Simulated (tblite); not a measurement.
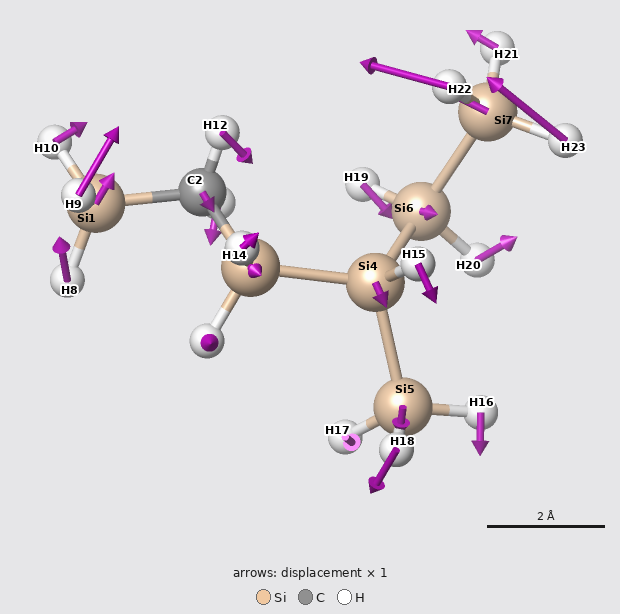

A relaxation of CH$_{16}$Si$_{6}$. The starting structure is drawn; purple arrows show the displacements, at their true length. The two geometries are superimposed by the best rigid fit.

A ball-and-stick model, seen face on.

Theory: tblite, GFN2-xTB geometry optimisation, gas phase. 

> Atoms of which element are displaced furthest, and by how much?

Hydrogen: up to 1.94 Å, against 0.96 Å for silicon.

> Describe the change and its energy.

The energy falls by 16.9 kcal/mol in 226 geometry steps. The atom that moves furthest after the best rigid fit is an H atom (1.94 Å). Largest moves by element: H 1.94 Å, Si 0.96 Å, C 0.41 Å. Among the contacts that change: Si–Si 2.199 → 2.342 Å, Si–Si 2.245 → 2.328 Å, C–Si 1.870 → 1.904 Å, C–H 1.118 → 1.092 Å. Among the angles between lasting bonds that change: Si–C–Si 106.2° → 116.3°, Si–Si–Si 107.9° → 117.3°, Si–Si–H 106.7° → 113.7°. Among other motions, groups turn about Si–Si by about 40°, Si–Si by about 25°, Si–Si by about 25°. Cost: 3.4 s on 1 thread of Arm Neoverse V1, with other jobs on the host.
